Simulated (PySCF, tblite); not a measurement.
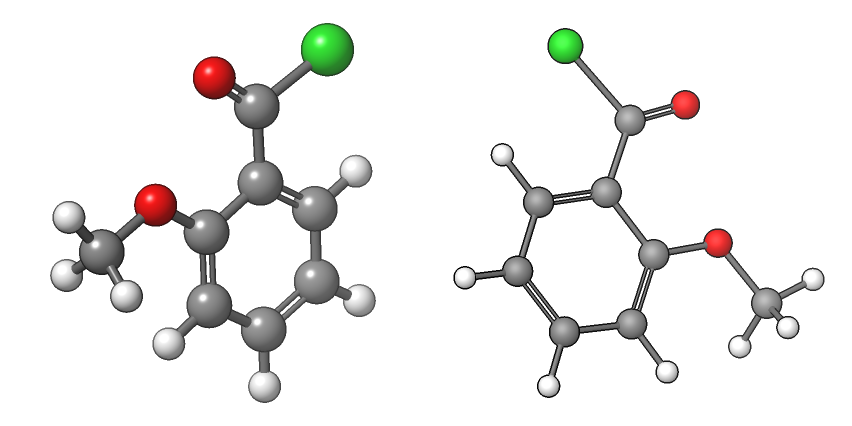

Both panels show the same species. Colours: carbon grey, oxygen red, chlorine green, hydrogen white.

Computed geometry: GFN2-xTB optimisation. A GFN2-xTB frequency run at this geometry shows a minimum.

What does the picture show?

It has 18 atoms: 8 carbon, 7 hydrogen, 1 chlorine and 2 oxygen (C8H7ClO2). Its SMILES string is `COc1ccccc1C(=O)Cl`. Independent rings (smallest set): 1 of 6 members, 1 of them aromatic. Among its groups: ether, C–Cl bond. Coordination: 1 C tetrahedral; 1 O bent; 7 C trigonal planar.

The parts below concern this one geometry. Atoms keep their numbers from picture to picture.

### Bond orders

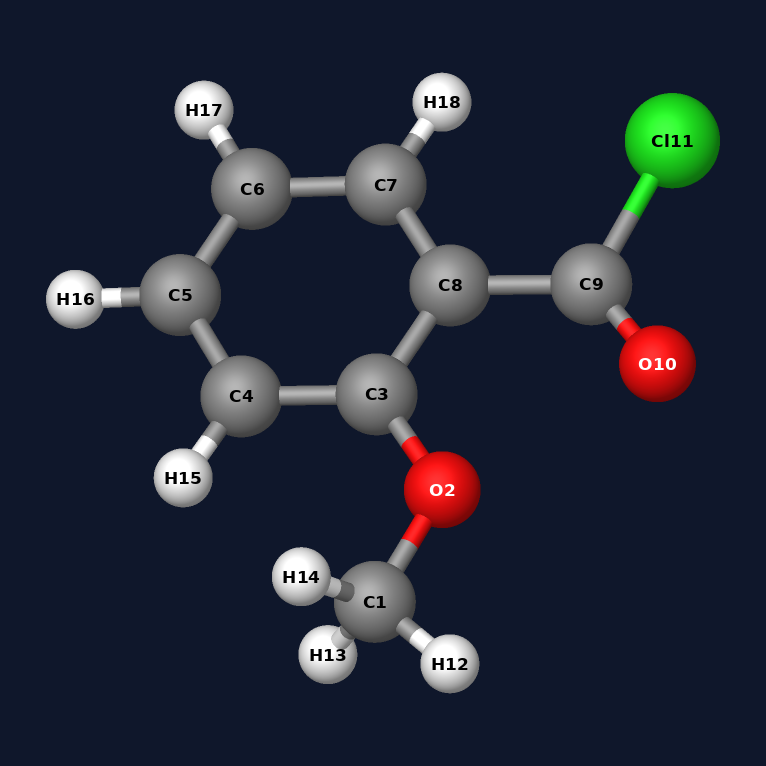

Every bond is drawn as one stick. A GFN2-xTB frequency run at this geometry shows a minimum. Level of theory: PBE0/pcSseg-1 (PySCF 2.14.0).

> Which bond between heavy atoms has the highest Mayer bond order?

C9–O10, 2.08, at a length of 1.187 Å.

List the Mayer bond orders of C1–O2, O2–C3, C3–C4, C3–C8, C4–C5, C5–C6, C6–C7, C7–C8, C8–C9, C9–O10, C9–Cl11 (bonds between heavy atoms, one of each equivalent set). Atoms whose distances differ by more than 0.02 Å in this geometry are listed apart.

```json
{"bond": "C1–O2", "Mayer order": "0.90", "length (Å)": "1.409"}
{"bond": "O2–C3", "Mayer order": "1.11", "length (Å)": "1.341"}
{"bond": "C3–C4", "Mayer order": "1.37", "length (Å)": "1.396"}
{"bond": "C3–C8", "Mayer order": "1.25", "length (Å)": "1.419"}
{"bond": "C4–C5", "Mayer order": "1.45", "length (Å)": "1.381"}
{"bond": "C5–C6", "Mayer order": "1.41", "length (Å)": "1.387"}
{"bond": "C6–C7", "Mayer order": "1.47", "length (Å)": "1.378"}
{"bond": "C7–C8", "Mayer order": "1.40", "length (Å)": "1.396"}
{"bond": "C8–C9", "Mayer order": "0.99", "length (Å)": "1.457"}
{"bond": "C9–O10", "Mayer order": "2.08", "length (Å)": "1.187"}
{"bond": "C9–Cl11", "Mayer order": "0.95", "length (Å)": "1.794"}
```

### Ring current

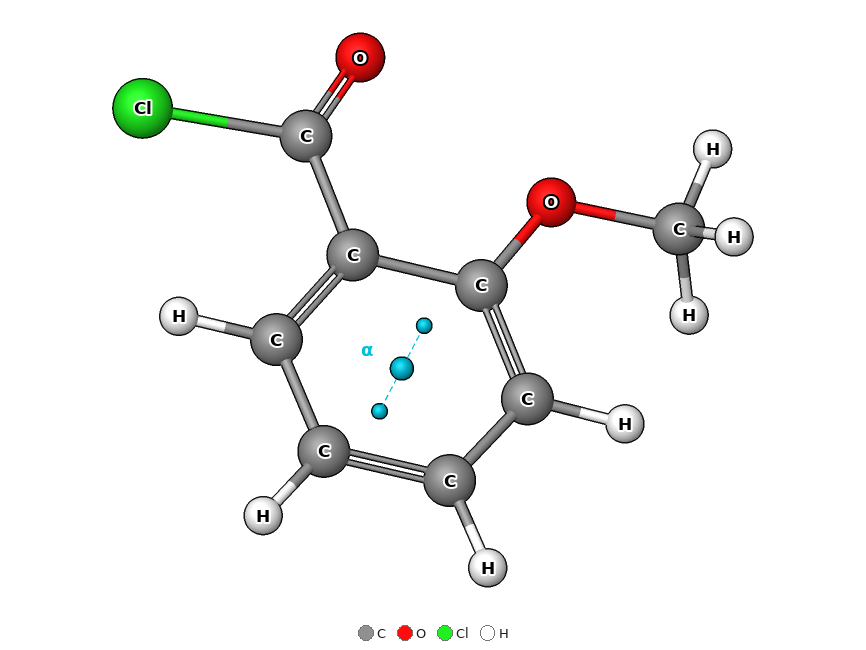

The small points mark where nucleus-independent chemical shifts (NICS) were computed: at the centre of each lettered ring and 1 Å above and below it. A GFN2-xTB frequency run at this geometry shows a minimum. Level of theory: GIAO PBE0/pcSseg-1 NMR shielding, non-relativistic, gas phase (PySCF 2.14.0).

Give NICS(0), NICS(1) and the out-of-plane component NICS(1)zz for each ring (means of the two sides).

```
ring  members  NICS(0)  NICS(1)  NICS(1)zz
   α       C6     −8.9    −10.6      −24.6
```

Values in ppm.

> What do the values say about the ring currents?

Ring α: diatropic, as in an aromatic ring. NICS is one index among several.

### NMR shielding

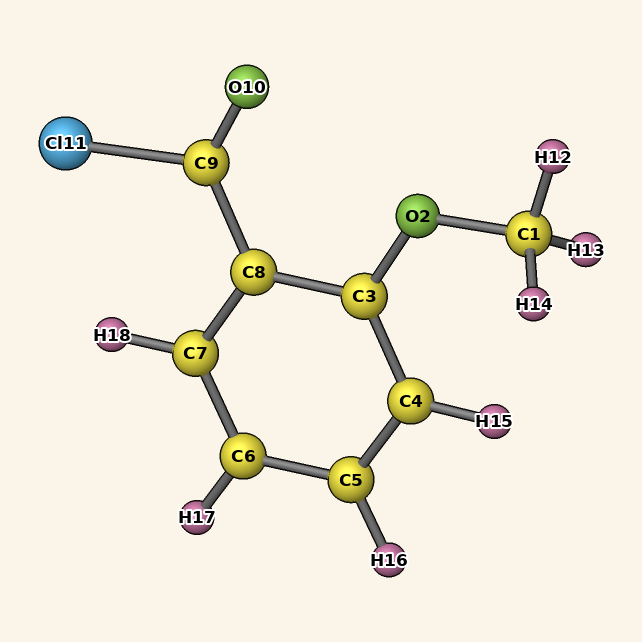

The questions are on isotropic NMR shieldings of the O atoms. A GFN2-xTB frequency run at this geometry shows a minimum. Level of theory: GIAO PBE0/pcSseg-1 NMR shielding, non-relativistic, gas phase (PySCF 2.14.0).

List the isotropic NMR shieldings of the O atoms.

```csv
atom,σ (ppm)
O2,208.8
O10,−252.1
```

Timing: one of the runs behind this, the PBE0/pcSseg-1 NMR shielding run (18 atoms in its input), took 64 s (wall time) on one thread (processor not recorded).
